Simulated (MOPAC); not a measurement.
Geometry relaxation of CH5AgO (part 1 of 2)

System: CH5AgO.
Method: PM6-D3H4, closed shell, dispersion D3H4, COSMO solvent acetonitrile (MOPAC 23.2.5).

The atoms were displaced at random from an optimised geometry.

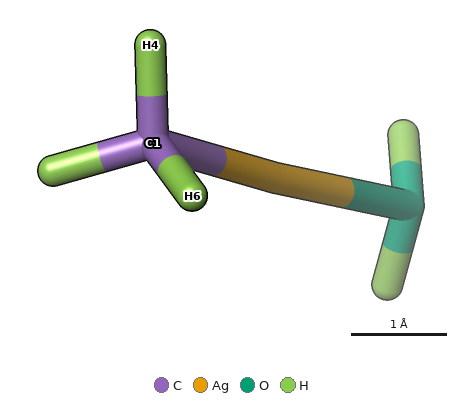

Fig. 1: The input geometry (stick view, seen at a tilt; atoms are numbered from 1 in the order of the input). Sticks mark near contacts.

### Input file (run.mop)
```
PM6-D3H4 BFGS EPS=35.7 CYCLES=300 GNORM=0.1 AUX(PRECISION=6) THREADS=1
PM6-D3H4 optimise

C     -0.976387 +1     1.489422 +1    -0.429156 +1
Ag     0.173352 +1    -0.166895 +1     0.175501 +1
O      1.493340 +1    -1.921692 +1     0.764782 +1
H     -0.443886 +1     2.010155 +1    -1.154498 +1
H     -1.922505 +1     1.159386 +1    -0.927501 +1
H     -1.165647 +1     2.100845 +1     0.480152 +1
H      0.931750 +1    -2.618808 +1     1.111439 +1
H      2.007121 +1    -2.206550 +1     0.013603 +1
```

Run on 1 thread of Arm Neoverse V1, 24 GiB of memory available, shared host.

Launched with:
```bash
mopac run.mop
```

### Log
```
MOPAC v23.2.5
PM6-D3H4 CALCULATION RESULTS

 *  PM6-D3H4   - CORRECT DISPERSION AND HYDROGEN BOND TERMS USING THE D3H4 METHOD
 *  EPS=35.7   - USE COSMO IMPLICIT SOLVATION MODEL
 *  BFGS       - USE THE BFGS GEOMETRY OPTIMIZER
 *  THREADS=1  - MULTI-THREADING NOT USED
 *  CYCLES=    - DO A MAXIMUM OF 300 STEPS
 *  GNORM      - EXIT WHEN GRADIENT NORM DROPS BELOW 0.100
 *  AUX        - OUTPUT AUXILIARY INFORMATION
PM6-D3H4 BFGS EPS=35.7 CYCLES=300 GNORM=0.1 AUX(PRECISION=6) THREADS=1
 PM6-D3H4 optimise

   ATOM   CHEMICAL          X               Y               Z
  NUMBER   SYMBOL      (ANGSTROMS)     (ANGSTROMS)     (ANGSTROMS)

     1       C         -0.97638700  *   1.48942200  *  -0.42915600  *
     2      Ag          0.17335200  *  -0.16689500  *   0.17550100  *
     3       O          1.49334000  *  -1.92169200  *   0.76478200  *
     4       H         -0.44388600  *   2.01015500  *  -1.15449800  *
     5       H         -1.92250500  *   1.15938600  *  -0.92750100  *
     6       H         -1.16564700  *   2.10084500  *   0.48015200  *
     7       H          0.93175000  *  -2.61880800  *   1.11143900  *
     8       H          2.00712100  *  -2.20655000  *   0.01360300  *

          CARTESIAN COORDINATES

    NO.       ATOM           X           Y           Z

     1         C         -0.9764      1.4894     -0.4292
     2        Ag          0.1734     -0.1669      0.1755
     3         O          1.4933     -1.9217      0.7648
     4         H         -0.4439      2.0102     -1.1545
     5         H         -1.9225      1.1594     -0.9275
     6         H         -1.1656      2.1008      0.4802
     7         H          0.9318     -2.6188      1.1114
     8         H          2.0071     -2.2066      0.0136

           Empirical Formula: C H5 O Ag  =     8 atoms

      MOLECULAR POINT GROUP   :   C1

      RHF CALCULATION, NO. OF DOUBLY OCCUPIED LEVELS = 13

          Geometry optimization using BFGS
 CYCLE:     1 TIME:   0.016 TIME LEFT:  2.00D  GRAD.:    28.090 HEAT:  11.02296
 CYCLE:     2 TIME:   0.000 TIME LEFT:  2.00D  GRAD.:    41.465 HEAT:  10.25684
 CYCLE:     3 TIME:   0.008 TIME LEFT:  2.00D  GRAD.:    21.310 HEAT:  9.246508
 CYCLE:     4 TIME:   0.008 TIME LEFT:  2.00D  GRAD.:    23.741 HEAT:  8.397782
 CYCLE:     5 TIME:   0.016 TIME LEFT:  2.00D  GRAD.:    45.872 HEAT:  5.813383
 CYCLE:     6 TIME:   0.016 TIME LEFT:  2.00D  GRAD.:    79.068 HEAT:  3.578792
 CYCLE:     7 TIME:   0.000 TIME LEFT:  2.00D  GRAD.:    43.924 HEAT: 0.2757732
 CYCLE:     8 TIME:   0.008 TIME LEFT:  2.00D  GRAD.:    13.378 HEAT: -1.584854
 CYCLE:     9 TIME:   0.008 TIME LEFT:  2.00D  GRAD.:    11.541 HEAT: -1.799174
 CYCLE:    10 TIME:   0.008 TIME LEFT:  2.00D  GRAD.:     9.537 HEAT: -2.186326
 CYCLE:    11 TIME:   0.016 TIME LEFT:  2.00D  GRAD.:    48.491 HEAT: -2.553880
 CYCLE:    12 TIME:   0.016 TIME LEFT:  2.00D  GRAD.:    11.656 HEAT: -2.571098
 CYCLE:    13 TIME:   0.008 TIME LEFT:  2.00D  GRAD.:     8.407 HEAT: -2.771185
 CYCLE:    14 TIME:   0.008 TIME LEFT:  2.00D  GRAD.:     6.754 HEAT: -2.853227
 CYCLE:    15 TIME:   0.008 TIME LEFT:  2.00D  GRAD.:     6.883 HEAT: -2.941612
 CYCLE:    16 TIME:   0.008 TIME LEFT:  2.00D  GRAD.:     7.364 HEAT: -3.141684
 CYCLE:    17 TIME:   0.008 TIME LEFT:  2.00D  GRAD.:     7.747 HEAT: -3.413759
 CYCLE:    18 TIME:   0.008 TIME LEFT:  2.00D  GRAD.:    13.798 HEAT: -3.837222
 CYCLE:    19 TIME:   0.008 TIME LEFT:  2.00D  GRAD.:    10.249 HEAT: -4.003413
 CYCLE:    20 TIME:   0.008 TIME LEFT:  2.00D  GRAD.:    11.561 HEAT: -4.390520
 CYCLE:    21 TIME:   0.008 TIME LEFT:  2.00D  GRAD.:    11.577 HEAT: -4.502770
 CYCLE:    22 TIME:   0.008 TIME LEFT:  2.00D  GRAD.:     9.619 HEAT: -4.781064
 CYCLE:    23 TIME:   0.016 TIME LEFT:  2.00D  GRAD.:     9.312 HEAT: -5.068817
 CYCLE:    24 TIME:   0.000 TIME LEFT:  2.00D  GRAD.:     7.929 HEAT: -5.181018
 CYCLE:    25 TIME:   0.016 TIME LEFT:  2.00D  GRAD.:     3.005 HEAT: -5.231677

                    NO POINT LOWER IN ENERGY THAN THE STARTING POINT
                    COULD BE FOUND IN THE LINE MINIMIZATION
 CYCLE:    26 TIME:   0.039 TIME LEFT:  2.00D  GRAD.:     2.984 HEAT: -5.231677

                    NO POINT LOWER IN ENERGY THAN THE STARTING POINT
                    COULD BE FOUND IN THE LINE MINIMIZATION

                    SINCE COS WAS JUST RESET,THE SEARCH IS BEING ENDED

 -------------------------------------------------------------------------------
 PM6-D3H4 BFGS EPS=35.7 CYCLES=300 GNORM=0.1 AUX(PRECISION=6) THREADS=1
 PM6-D3H4 optimise

     THE LINE MINIMIZATION FAILED TWICE IN A ROW.   TAKE CARE!
     SCF FIELD WAS ACHIEVED

                              PM6-D3H4 CALCULATION

          FINAL HEAT OF FORMATION =         -5.23168 KCAL/MOL =     -21.88935 KJ/MOL
          VAN DER WAALS AREA      =        117.86 SQUARE ANGSTROMS

          DIELECTRIC ENERGY       =         -0.46555 EV
          COSMO AREA              =        117.86 SQUARE ANGSTROMS
          COSMO VOLUME            =         89.71 CUBIC ANGSTROMS

          GRADIENT NORM           =          2.99721          =       1.05967 PER ATOM
          IONIZATION POTENTIAL    =          8.202506 EV
          HOMO LUMO ENERGIES (EV) =         -8.203 -1.422
          NO. OF FILLED LEVELS    =         13
          MOLECULAR WEIGHT        =        140.9179         POINT GROUP:  C1

          MOLECULAR DIMENSIONS (Angstroms)

            Atom       Atom       Distance
            H     8    H     6     6.98384
            H     7    H     4     3.18423
            H     8    H     5     1.65539

          SCF CALCULATIONS        =         69

          WALL-CLOCK TIME         =      0.320 SECONDS
          COMPUTATION TIME        =      0.317 SECONDS

       FINAL  POINT  AND  DERIVATIVES

   PARAMETER     ATOM    TYPE            VALUE        GRADIENT
      1          1  C    CARTESIAN X    -1.209593     -0.541512  KCAL/ANGSTROM
      2          1  C    CARTESIAN Y     1.937422      0.894143  KCAL/ANGSTROM
      3          1  C    CARTESIAN Z    -0.504080      0.710797  KCAL/ANGSTROM
      4          2 Ag    CARTESIAN X    -0.004322      0.490997  KCAL/ANGSTROM
      5          2 Ag    CARTESIAN Y     0.456608     -1.142460  KCAL/ANGSTROM
      6          2 Ag    CARTESIAN Z     0.364402     -0.467448  KCAL/ANGSTROM
      7          3  O    CARTESIAN X     1.827900      1.046537  KCAL/ANGSTROM
      8          3  O    CARTESIAN Y    -2.734295      0.871447  KCAL/ANGSTROM
      9          3  O    CARTESIAN Z     0.846693      0.167192  KCAL/ANGSTROM
     10          4  H    CARTESIAN X    -0.585807      0.170594  KCAL/ANGSTROM
     11          4  H    CARTESIAN Y     2.436806      0.041743  KCAL/ANGSTROM
     12          4  H    CARTESIAN Z    -1.250879      0.088125  KCAL/ANGSTROM
     13          5  H    CARTESIAN X    -2.055414      0.040902  KCAL/ANGSTROM
     14          5  H    CARTESIAN Y     1.408552     -0.640742  KCAL/ANGSTROM
     15          5  H    CARTESIAN Z    -0.952702     -0.185499  KCAL/ANGSTROM
     16          6  H    CARTESIAN X    -1.514487     -0.058933  KCAL/ANGSTROM
     17          6  H    CARTESIAN Y     2.612502      0.559419  KCAL/ANGSTROM
     18          6  H    CARTESIAN Z     0.300552     -0.180737  KCAL/ANGSTROM
     19          7  H    CARTESIAN X     1.481109     -1.243562  KCAL/ANGSTROM
     20          7  H    CARTESIAN Y    -3.498967     -0.786023  KCAL/ANGSTROM
     21          7  H    CARTESIAN Z     1.365461      0.517095  KCAL/ANGSTROM
     22          8  H    CARTESIAN X     2.589453      0.094977  KCAL/ANGSTROM
     23          8  H    CARTESIAN Y    -3.038311      0.202473  KCAL/ANGSTROM
     24          8  H    CARTESIAN Z     0.301114     -0.649525  KCAL/ANGSTROM

   ATOM   CHEMICAL          X               Y               Z
  NUMBER   SYMBOL      (ANGSTROMS)     (ANGSTROMS)     (ANGSTROMS)

     1       C         -1.20959288  *   1.93742155  *  -0.50408023  *
     2      Ag         -0.00432212  *   0.45660754  *   0.36440212  *
     3       O          1.82790025  *  -2.73429480  *   0.84669335  *
     4       H         -0.58580727  *   2.43680590  *  -1.25087889  *
     5       H         -2.05541401  *   1.40855179  *  -0.95270163  *
     6       H         -1.51448719  *   2.61250242  *   0.30055174  *
     7       H          1.48110892  *  -3.49896739  *   1.36546082  *
     8       H          2.58945319  *  -3.03831096  *   0.30111409  *

                             CARTESIAN COORDINATES

   1    C       -1.209592879     1.937421546    -0.504080227
   2   Ag       -0.004322117     0.456607538     0.364402120
   3    O        1.827900250    -2.734294798     0.846693350
   4    H       -0.585807271     2.436805898    -1.250878892
   5    H       -2.055414008     1.408551790    -0.952701634
   6    H       -1.514487188     2.612502421     0.300551739
   7    H        1.481108921    -3.498967388     1.365460818
   8    H        2.589453186    -3.038310960     0.301114093

           Empirical Formula: C H5 O Ag  =     8 atoms

      MOLECULAR POINT GROUP   :   C1

                  EIGENVALUES
 -30.23490 -24.17622 -19.40461 -15.11837 -14.55072 -14.53390 -12.90924 -10.23498
  -8.41275  -8.41097  -8.37948  -8.37074  -8.20251  -1.42151  -0.25089   2.86901
   2.96811   3.39310   5.23121   5.23555   5.37611   6.11502

              NET ATOMIC CHARGES AND DIPOLE CONTRIBUTIONS

  ATOM NO.   TYPE          CHARGE      No. of ELECS.   s-Pop       p-Pop       d-Pop
    1          C          -0.850046        4.8500     1.12169     3.72835
    2         Ag           0.398028       10.6020     0.56977     0.04259     9.98961
    3          O          -0.707897        6.7079     1.76363     4.94426
    4          H           0.144384        0.8556     0.85562
    5          H           0.144419        0.8556     0.85558
    6          H           0.144700        0.8553     0.85530
    7          H           0.363434        0.6366     0.63657
    8          H           0.362977        0.6370     0.63702
 DIPOLE           X         Y         Z       TOTAL
 POINT-CHG.     2.931    -4.663     1.465     5.699
 HYBRID        -0.079    -0.051    -0.141     0.169
 SUM            2.852    -4.714     1.324     5.666

          ATOMIC ORBITAL ELECTRON POPULATIONS

     Atom    s        px        py        pz      x^2-y^2     xz        z^2       yz        xy
    1  C   1.12169   1.24280   1.27881   1.20674
    2 Ag   0.56977   0.01245   0.02414   0.00601   1.99966   1.99815   1.99992   1.99723   1.99465
    3  O   1.76363   1.64325   1.57847   1.72253
    4  H   0.85562
    5  H   0.85558
    6  H   0.85530
    7  H   0.63657
    8  H   0.63702

 *                    *
 * JOB ENDED NORMALLY *
 *                    *

 TOTAL JOB TIME:             0.32 SECONDS

 == MOPAC DONE ==
```

### Trajectory as extended XYZ (Å, eV, eV/Å), 26 frames, from step=0 to step=25
```
8
Properties=species:S:1:pos:R:3:forces:R:3 step=0 energy=0.47800
C    -0.9932    1.4820   -0.4218   -0.3050   0.5984  -0.3427
Ag    0.1343   -0.1278    0.1395   -0.1203   0.1999  -0.0225
O     1.5245   -1.9143    0.8088    0.4104  -0.4266  -0.1980
H    -0.4200    2.0275   -1.1700    0.3184   0.1670  -0.0727
H    -1.9135    1.1391   -0.8916   -0.2665  -0.2220   0.1614
H    -1.1625    2.0855    0.4721   -0.0676  -0.0204   0.0838
H     0.9256   -2.6387    1.1210    0.0710  -0.2574   0.0791
H     2.0259   -2.2558   -0.0018   -0.0404  -0.0389   0.3116
8
Properties=species:S:1:pos:R:3:forces:R:3 step=1 energy=0.44478
C    -1.0035    1.5019   -0.4294   -0.2413   0.6493  -0.4062
Ag    0.1045   -0.0966    0.1169    0.2316  -0.2559   0.1174
O     1.6066   -1.9306    0.8118   -0.6456  -0.8791   0.5429
H    -0.4006    2.0382   -1.1759   -0.0762   0.0805   0.0927
H    -1.9257    1.1178   -0.8595   -0.2231  -0.0301  -0.0521
H    -1.1746    2.0806    0.4764   -0.0469   0.1692   0.0779
H     0.9314   -2.6554    1.1252    0.6517   0.4460  -0.1092
H     2.0303   -2.2894    0.0063    0.3497  -0.1800  -0.2634
8
Properties=species:S:1:pos:R:3:forces:R:3 step=2 energy=0.40097
C    -1.0118    1.5262   -0.4379   -0.2957   0.1910  -0.2482
Ag    0.0984   -0.0874    0.1168    0.1646  -0.1332   0.0883
O     1.6052   -1.9579    0.8381    0.0530  -0.5654  -0.1556
H    -0.3908    2.0457   -1.1776   -0.2270   0.1086   0.0804
H    -1.9394    1.1037   -0.8442    0.0388   0.1870  -0.0777
H    -1.1846    2.0832    0.4806   -0.0234   0.2421   0.0019
H     0.9497   -2.6564    1.1250    0.1296  -0.0698   0.1707
H     2.0407   -2.3182    0.0080    0.1600   0.0396   0.1402
8
Properties=species:S:1:pos:R:3:forces:R:3 step=3 energy=0.36416
C    -1.0311    1.5573   -0.4534    0.0713  -0.0916   0.4037
Ag    0.1012   -0.0783    0.1313   -0.0820   0.2395  -0.0231
O     1.6301   -2.0156    0.8444    0.3852   0.0253  -0.1255
H    -0.3884    2.0615   -1.1779   -0.3039   0.1299   0.0139
H    -1.9478    1.1085   -0.8314   -0.0586   0.1961  -0.2317
H    -1.2002    2.1073    0.4850    0.0393   0.1092  -0.3082
H     0.9761   -2.6667    1.1425   -0.1680  -0.4873   0.2056
H     2.0673   -2.3500    0.0166    0.1168  -0.1212   0.0653
8
Properties=species:S:1:pos:R:3:forces:R:3 step=4 energy=0.25209
C    -1.0925    1.6693   -0.4850    0.2012  -1.0687   0.7540
Ag    0.0789    0.0036    0.1568   -0.3711   0.6388  -0.1568
O     1.8473   -2.2156    0.9033   -0.1261  -0.2191   0.1736
H    -0.3993    2.1312   -1.1801   -0.4651   0.1721  -0.1644
H    -2.0004    1.1447   -0.8416    0.4277   0.6247  -0.1584
H    -1.2436    2.2001    0.4646   -0.0738   0.1417  -0.3893
H     1.0617   -2.7518    1.2258    0.5365  -0.0630  -0.2856
H     2.1865   -2.5617    0.0388   -0.1293  -0.2265   0.2271
8
Properties=species:S:1:pos:R:3:forces:R:3 step=5 energy=0.15519
C    -1.2147    1.8453   -0.5269    1.1294  -0.6498   0.7873
Ag    0.0031    0.2218    0.1847   -0.2063   0.2699  -0.0540
O     2.2819   -2.6697    1.0227   -1.7188  -0.2727   0.5308
H    -0.4659    2.2895   -1.1883   -0.5651   0.0779  -0.2809
H    -2.0747    1.3180   -0.9156   -0.0389   0.3959  -0.2125
H    -1.3492    2.4279    0.3898   -0.3262   0.0219  -0.2511
H     1.2911   -2.9370    1.3789    2.0168   0.2206  -0.9278
H     2.4258   -3.0455    0.1149   -0.2909  -0.0637   0.4083
8
Properties=species:S:1:pos:R:3:forces:R:3 step=6 energy=0.01196
C    -1.1884    1.8020   -0.5102    0.8493  -0.3674   0.5150
Ag    0.0115    0.1963    0.1791   -0.1363   0.1625   0.0065
O     2.1837   -2.6033    0.9945   -0.6830   0.0842   0.5035
H    -0.4734    2.2675   -1.1877   -0.3178   0.1321  -0.3023
H    -2.0580    1.3198   -0.9306   -0.1449   0.2300  -0.1356
H    -1.3385    2.4023    0.3894   -0.3013   0.0183  -0.1082
H     1.2744   -2.9160    1.3485    0.9511  -0.0227  -0.5607
H     2.3847   -2.9729    0.1140   -0.2170  -0.2370   0.0818
```
